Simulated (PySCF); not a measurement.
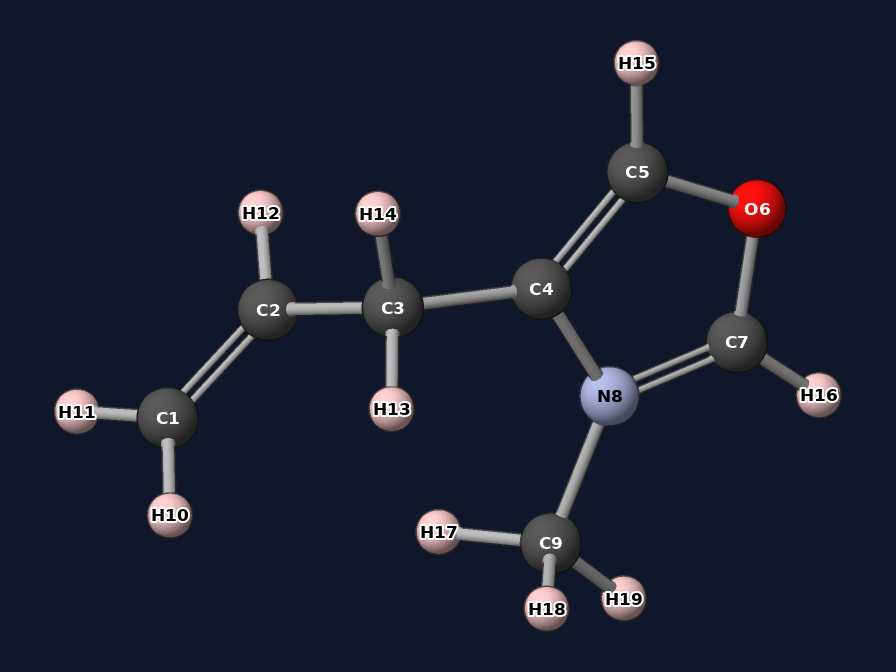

The questions are on isotropic NMR shieldings of the C atoms. State: charge +1, singlet. Computed geometry: PBE0-D3(BJ)/def2-SVP optimisation. No frequency run is at hand to confirm it as a minimum. Properties computed with GIAO PBE0/pcSseg-1 NMR shielding, non-relativistic, IEF-PCM chloroform (PySCF 2.14.0).

List the isotropic NMR shieldings of the C atoms.

| atom | σ (ppm) |
| --- | --- |
| C1 | 50.8 |
| C2 | 45.1 |
| C3 | 154.3 |
| C4 | 42.5 |
| C5 | 37.0 |
| C7 | 26.6 |
| C9 | 149.8 |

The PBE0/pcSseg-1 NMR shielding run behind this (19 atoms in its input) took 34 s on one thread of Arm Neoverse V1, with a peak memory of 1.1 GiB. The host was shared, so the time is rough.
